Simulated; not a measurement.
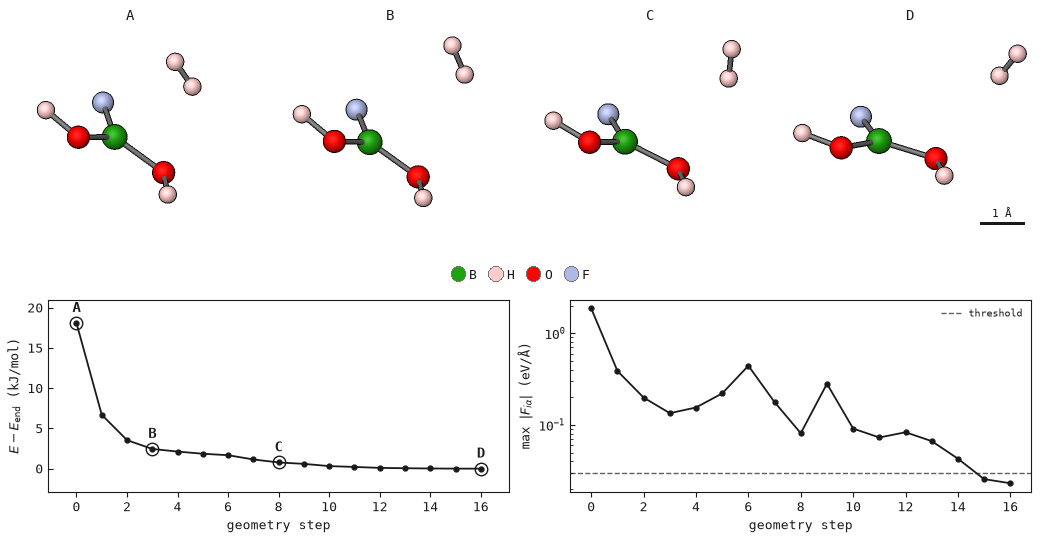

Frames of a relaxation of BH$_{4}$O$_{2}$F, marked on the history of the run. A ball-and-stick model, seen face on.

The run was meant to prepare an end point of a later path (reaction) calculation, from a guessed geometry; whether the relaxed structure still is that end point isn't judged here.

Theory: RKS PBE/def2-SVP.

Input file:
```yaml
crystal:
  periodic: [false, false, false]
  atoms:
    - { symbol: B, position_ang: [0.098064, 0.527626, -0.214097] }
    - { symbol: H, position_ang: [-0.062318, -0.465438, 1.963125] }
    - { symbol: O, position_ang: [1.336722, -0.015641, -0.427802] }
    - { symbol: H, position_ang: [1.272703, -0.885231, -0.862352] }
    - { symbol: F, position_ang: [-1.015969, -0.12294, -0.603193] }
    - { symbol: O, position_ang: [-0.055351, 1.769843, 0.381261] }
    - { symbol: H, position_ang: [0.816132, 2.126567, 0.635156] }
    - { symbol: H, position_ang: [-0.198482, 0.243915, 1.986002] }
basis:
  gaussian: { orbitals: def2-SVP }
hamiltonian:
  xc: pbe
relax:
  f_tol: 0.03
  max_steps: 50
```

Launched with:
```bash
dft run input.yaml --threads 2 --pin off --max-ram 3072MiB --backend cpu --events-out ev --progress --plain --runs-dir out
```

### Describe the path.

The largest move after the best rigid fit is that of H2, 1.48 Å. Largest moves by element: H 1.48 Å, F 0.63 Å, O 0.48 Å, B 0.38 Å. Near-neighbour distances that change, for instance: H2–H8 0.723 → 0.770 Å, B1–O6 1.386 → 1.364 Å. After 16 geometry steps the energy has fallen by 18.1 kJ/mol. Largest force component: 1.9 eV/Å at the start, 0.023 eV/Å at the end. The run took 23 s on 2 threads of Intel(R) Xeon(R) Platinum 8259CL CPU @ 2.50GHz (Skylake/Cascade Lake), with other jobs on the host, peak memory 0.16 GiB. From step 0 to 3: H2 moves most (0.57 Å), energy −15.6 kJ/mol. From step 3 to 8: H2 moves most (0.43 Å), energy −1.68 kJ/mol. From step 8 to 16: H2 moves most (0.57 Å), energy −0.77 kJ/mol.

| step | E − E(0), kJ/mol | largest force component, eV/Å |
| --- | --- | --- |
| 0 | 0.00 | 1.8642 |
| 1 | -11.40 | 0.3883 |
| 2 | -14.55 | 0.1991 |
| 3 | -15.65 | 0.1346 |
| 4 | -15.97 | 0.1552 |
| 5 | -16.24 | 0.2211 |
| 6 | -16.42 | 0.4428 |
| 7 | -16.95 | 0.1774 |
| 8 | -17.32 | 0.0814 |
| 9 | -17.50 | 0.2817 |
| 10 | -17.78 | 0.0914 |
| 11 | -17.88 | 0.0731 |
| 12 | -18.00 | 0.0833 |
| 13 | -18.04 | 0.0667 |
| 14 | -18.07 | 0.0429 |
| 15 | -18.09 | 0.0257 |
| 16 | -18.10 | 0.0232 |

Limits of the set-up: the start holds two separate molecules, 2.2 Å apart at their closest, whose relative position is a soft coordinate and is computed without a dispersion correction.
